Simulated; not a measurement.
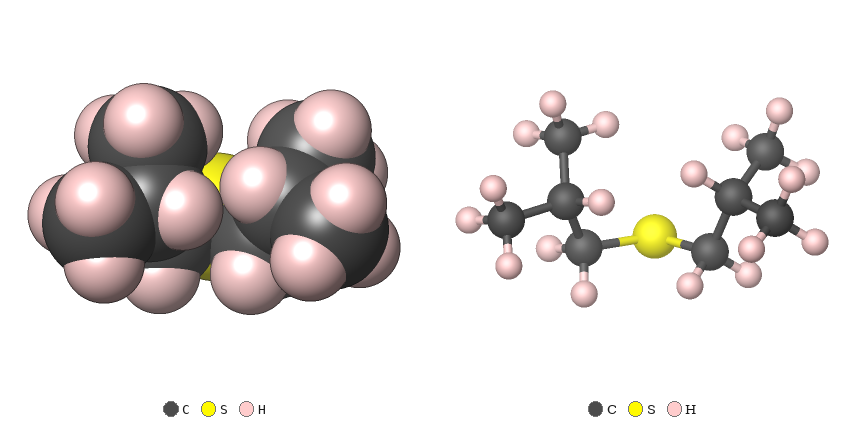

(Drawn from a calculation with the program.)

The same structure drawn twice, from different directions.

Identify the structure.

Formula C₈H₁₈S. As SMILES it reads `CC(C)CSCC(C)C`. It has no ring. Among its groups: thioether. This geometry has C1 symmetry. Coordination: 8 C tetrahedral; 1 S bent.

Cost: the run behind this (27 atoms in its input) took 21 s on one NVIDIA H100 GPU, with 5 threads of AMD EPYC 7R13. The host and GPU were shared, so the time is rough. The program was a development build.
